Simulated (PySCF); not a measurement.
# 3-chloro-4-methylaniline: a tour of settings, part 2 of 2

PySCF 2.14.0. Atoms count from 0. Earlier steps stand in the parts before.

## Step 6: TDDFT and polarisability: LC-wPBE/ANO-RCC-VDZP

The job: settings as JSON, then the geometry in Å.

```
{"job": {"kind": "uv", "xc": "LC-wPBE", "basis": "ANO-RCC-VDZP", "nstates": 25, "ntriplets": 2, "tda": false, "scf": {"level_shift": 0.3, "guess": "huckel"}}, "charge": 0, "multiplicity": 1}
C      2.675553    -0.132834    -0.221048
C      1.185954    -0.037158    -0.115045
C      0.431159     0.683531    -1.031996
C     -0.942365     0.775292    -0.935042
C     -1.622147     0.142000     0.105524
N     -2.984177     0.291046     0.257239
C     -0.881763    -0.588940     1.034423
C      0.491744    -0.667373     0.913141
Cl     1.366624    -1.592475     2.089600
H      3.145798     0.275900     0.672700
H      3.033563     0.415303    -1.088123
H      2.986008    -1.173378    -0.308751
H      0.936957     1.185321    -1.843767
H     -1.500611     1.343142    -1.664918
H     -3.498583     0.568019    -0.562706
H     -3.449578    -0.387218     0.837798
H     -1.381135    -1.088149     1.851062
```

Method: TDDFT LC-wPBE/ANO-RCC-VDZP, vertical, gas phase, core orbitals frozen in the response.

The program printed:

```text
final grid: 144176 points
cycle   1  E = -785.5176362967  dE = -3.046e+00  |g| = 1.141e+00  |ddm| = 4.672e+00
cycle   2  E = -785.8367425081  dE = -3.191e-01  |g| = 4.435e-01  |ddm| = 1.246e+00
cycle   3  E = -785.8929014895  dE = -5.616e-02  |g| = 1.071e-01  |ddm| = 4.883e-01
cycle   4  E = -785.8983604009  dE = -5.459e-03  |g| = 4.663e-02  |ddm| = 2.078e-01
cycle   5  E = -785.8993950987  dE = -1.035e-03  |g| = 1.529e-02  |ddm| = 8.452e-02
cycle   6  E = -785.8996043293  dE = -2.092e-04  |g| = 6.959e-03  |ddm| = 4.713e-02
cycle   7  E = -785.8996558635  dE = -5.153e-05  |g| = 3.649e-03  |ddm| = 2.202e-02
cycle   8  E = -785.8996728713  dE = -1.701e-05  |g| = 1.863e-03  |ddm| = 1.244e-02
cycle   9  E = -785.8996780117  dE = -5.140e-06  |g| = 9.950e-04  |ddm| = 6.999e-03
cycle  10  E = -785.8996795160  dE = -1.504e-06  |g| = 5.343e-04  |ddm| = 3.895e-03
cycle  11  E = -785.8996799378  dE = -4.218e-07  |g| = 2.778e-04  |ddm| = 2.069e-03
cycle  12  E = -785.8996800806  dE = -1.428e-07  |g| = 1.446e-04  |ddm| = 1.143e-03
cycle  13  E = -785.8996801113  dE = -3.070e-08  |g| = 8.168e-05  |ddm| = 5.748e-04
cycle  14  E = -785.8996801210  dE = -9.643e-09  |g| = 4.277e-05  |ddm| = 3.352e-04
cycle  15  E = -785.8996801237  dE = -2.683e-09  |g| = 2.053e-05  |ddm| = 1.768e-04
cycle  16  E = -785.8996801244  dE = -7.267e-10  |g| = 1.189e-05  |ddm| = 9.108e-05
level shift removed, Fock matrix diagonalised once more
converged SCF energy = -785.8996801244

Static polarisability (au): isotropic 90.713, principal 47.537 100.816 123.786

Singlet excitations
state   eV       nm        f      main configurations
  1   5.0091    247.5   0.05438   H->L+1 0.84, H-1->L+3 0.11
  2   5.8224    212.9   0.03006   H->L 0.76
  3   5.9469    208.5   0.11266   H->L+3 0.66, H-1->L+1 0.17, H->L 0.10
  4   6.7858    182.7   0.00928   H->L+2 0.51, H->L+4 0.28
  5   6.8628    180.7   0.00215   H->L+5 0.69, H->L+4 0.08
  6   6.9092    179.4   0.76044   H-1->L+1 0.74, H->L+3 0.20
  7   7.1212    174.1   0.18660   H-1->L+3 0.41, H->L+2 0.16, H-1->L+5 0.11
  8   7.1882    172.5   0.15483   H-1->L+3 0.35, H->L+4 0.16, H-1->L+5 0.15
  9   7.4624    166.1   0.00170   H->L+4 0.32, H-1->L+5 0.24, H->L+5 0.12
 10   7.7680    159.6   0.01304   H-1->L 0.58, H-1->L+2 0.11
 11   8.1270    152.6   0.00350   H-3->L+1 0.67, H-2->L+1 0.10
 12   8.1742    151.7   0.00720   H-1->L+4 0.35, H-1->L+2 0.22, H-1->L 0.10
 13   8.3638    148.2   0.01908   H->L+6 0.25, H-1->L+2 0.24, H->L+7 0.18
 14   8.4091    147.4   0.06608   H-2->L+1 0.57, H->L+6 0.13
 15   8.4378    146.9   0.01236   H-3->L+5 0.43, H-3->L+7 0.27, H-3->L+6 0.12
 16   8.5443    145.1   0.01788   H->L+7 0.44, H->L+6 0.21
 17   8.5668    144.7   0.00146   H-4->L+1 0.82
 18   8.6398    143.5   0.00016   H-1->L+4 0.49, H-1->L+2 0.24
 19   8.8851    139.5   0.02766   H-2->L+3 0.74
 20   9.0041    137.7   0.00280   H-4->L+3 0.38, H-3->L+3 0.30, H-6->L+3 0.08
 21   9.0712    136.7   0.00090   H-6->L+1 0.41, H-4->L+3 0.32
 22   9.3252    133.0   0.00108   H-6->L+1 0.18, H-3->L+3 0.17, H-6->L+3 0.15
 23   9.3905    132.0   0.00425   H-1->L+5 0.16, H-2->L 0.14, H-1->L+6 0.12
 24   9.5121    130.3   0.01675   H->L+8 0.31, H-2->L 0.27
 25   9.5350    130.0   0.02129   H->L+8 0.49, H-2->L 0.15

Triplet excitations (Tamm-Dancoff, eV): 3.7883 4.0106
```

Run time: 3.3 min. Hardware: 1 thread of Arm Neoverse V1, shared host; peak memory 0.88 GiB.

The orbitals next to the gap, with their largest atomic shares:

```
orbital      eV                         atoms
 HOMO−3  -11.54              Cl8 76 %, C7 7 %
 HOMO−2  -11.41    N5 23 %, Cl8 20 %, C2 18 %
 HOMO−1   -9.50    C6 24 %, Cl8 18 %, C7 16 %
   HOMO   -8.24     N5 22 %, C1 19 %, C4 14 %
   LUMO    1.98  H14 28 %, H15 24 %, H13 14 %
 LUMO+1    2.04     C7 22 %, C3 18 %, C6 18 %
 LUMO+2    2.43   H10 22 %, H12 20 %, H9 12 %
```

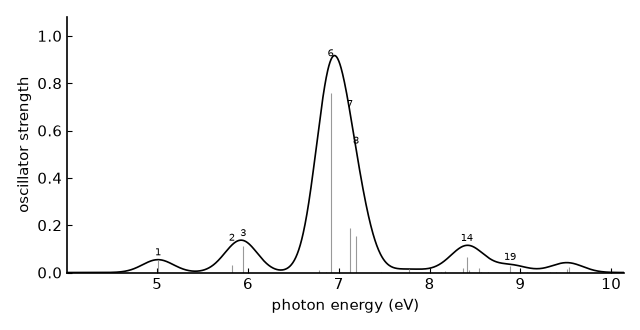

Absorption spectrum from the 25 singlet states computed; above the last one it falls off for lack of states. Lines are broadened to a width of 0.40 eV (Gaussian).

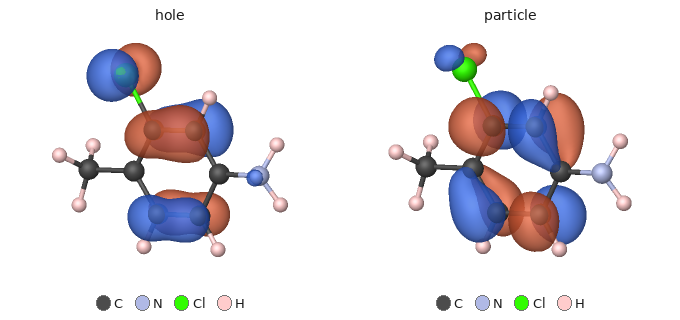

Leading natural transition orbitals of singlet state 6: the electron leaves the hole (left) for the particle orbital (right).

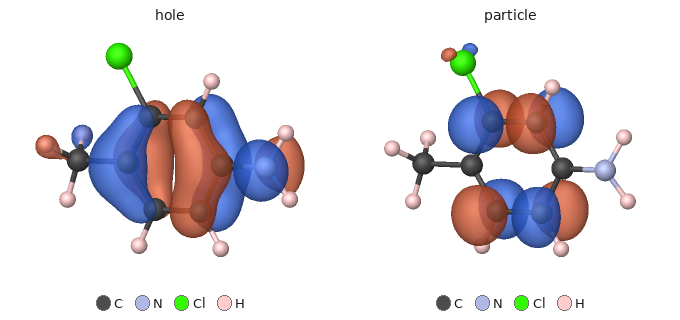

Leading natural transition orbitals of singlet state 1: the electron leaves the hole (left) for the particle orbital (right).

Further results of this job:

```
           property  computed
  dipole moment (D)      2.65
polarisability (Å³)     13.44
 HOMO–LUMO gap (eV)     10.22
      −ε(HOMO) (eV)      8.24
```

## Step 7: Comparing the runs: NMR shifts

Shifts (ppm) of some atoms, chosen among heavy atoms and hydrogens apart, means over like atoms, with basis size and wall time:

```
          run     C4     C7     C2     C1   H16   H14    N5  functions  time
  PBE0/6-31G*  137.3  134.8  125.4  118.0  6.31  2.74  58.4        146  35 s
PBE0/pcSseg-1  151.3  146.4  136.4  128.9  6.76  3.33  74.9        200  38 s
```

## Step 8: Results

What follows sums up all 2 parts.

| quantity | value |
| --- | --- |
| largest coupling of the table (BLYP/6-31G*) | ¹J(C,H) C6–H16, 156.8 Hz |
| ¹³C shifts against TMS (PBE0/6-31G*) | 137.3, 134.8, 125.4, 118.0, 108.2, 105.0, 21.6 ppm |
| ¹H shifts against TMS (PBE0/6-31G*, means over atoms taken as alike) | 7.02, 6.31, 6.12, 2.74, 2.12 ppm |
| ¹⁵N shifts against NH3 (PBE0/6-31G*) | 58.4 ppm |
| shieldings of Cl (PBE0/6-31G*) | Cl8 771.0 ppm |
| surface potential, least and greatest | -1.11 V and 2.03 V |
| lowest singlet (LC-wPBE/ANO-RCC-VDZP) | 5.01 eV (248 nm), f = 0.054 |
| brightest single state of those computed | state 6, 6.91 eV, f = 0.760 |
| lowest triplet | 3.79 eV |
| range of the shift of N5 | 58.4 to 74.9 ppm |
| property runs in this session | 5, of which 1 failed and 0 gave unsound results |

What this shows: Single values in the summary come from the first run of each kind that ended normally (BLYP/6-31G*; PBE0/6-31G*; LC-wPBE/ANO-RCC-VDZP), which need not be the best level. In the run at BLYP/6-31G*, the largest coupling of the table is C6–H16, 156.8 Hz, of which the Fermi-contact term gives 155.1 Hz. At PBE0/6-31G*: The largest span, 358 ppm, is at Cl8, where the paramagnetic term is -377 ppm. NICS(1)zz of -23 ppm above the planar ring from C1 marks a diatropic (aromatic) ring current. The first singlet state (HOMO→LUMO+1 0.84, HOMO−1→LUMO+3 0.11) lies at 5.01 eV and is bright; of the 25 states computed, the strongest absorption comes from state 6 at 6.91 eV. The lowest triplet lies 1.22 eV below the lowest singlet (triplets in Tamm-Dancoff, singlets in full TDDFT). The basis of LC-wPBE/ANO-RCC-VDZP has no diffuse functions, so Rydberg states are missing and the high states are unreliable. Among the atoms with a shift in every run: Across the 2 runs the shift of N5 moves most, between 58.4 (PBE0/6-31G*) and 74.9 ppm (PBE0/pcSseg-1). Part of that comes from the computed reference. Couplings from bases without tight functions are rough.
